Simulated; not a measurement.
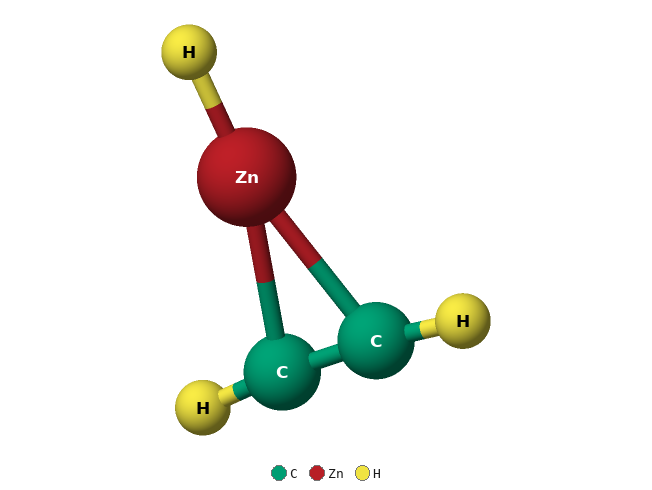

The species has charge +1 and is a spin singlet. The computed structure is the end point of a PBE0-D4/def2-TZVP optimisation. No frequency run is at hand to confirm it as a minimum. Method: RKS PBE0-D4/def2-TZVPP.

Q: Give the LUMO energy (Kohn–Sham orbital) at this level.

A: −7.63 eV.

Q: What is the HOMO energy (Kohn–Sham orbital)?

A: −14.48 eV.

The PBE0-D4/def2-TZVPP run behind this (6 atoms in its input) took 1.9 s of wall time on 2 threads of Arm Neoverse V2. The host was shared with other jobs. The program was a development build.
